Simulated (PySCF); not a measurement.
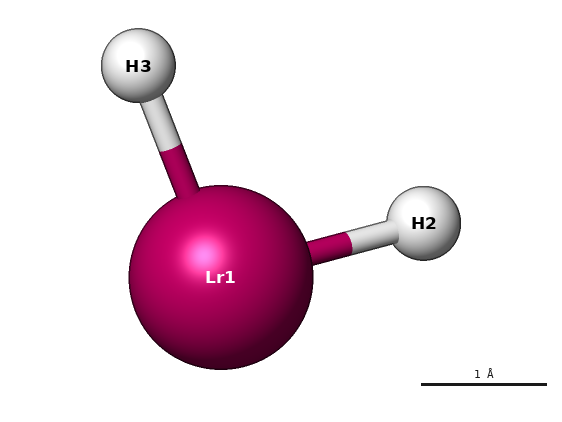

Numbered structure. The species has charge +1 and is a spin singlet. The geometry was computed by an optimisation with PBE0/RSC97/def2-TZVP with core potentials.

List the bonds and their lengths.

```
  bond  length (Å)
Lr1–H2       1.864
Lr1–H3       1.864
```

The search tried a few shapes and spins; others may lie lower.
